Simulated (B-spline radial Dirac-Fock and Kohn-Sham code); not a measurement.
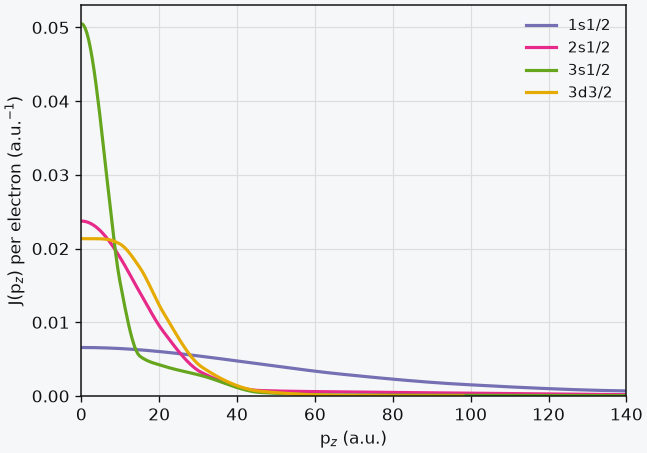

Compton profiles of the subshells 1s1/2, 2s1/2, 3s1/2 and 3d3/2, per electron. The figure is for Es⁶⁹⁺ ([Ar] 3d10 4s2). Method: the impulse approximation on Dirac–Fock orbitals (average of configuration) (computed with a radial B-spline solver).

Q: Which of the subshells shown has the highest J(0), and what does that say?

A: 3s1/2, J(0) = 0.0505 a.u.⁻¹. J(0) is half the mean of 1/p, so of those shown it has the most weight at low momentum.
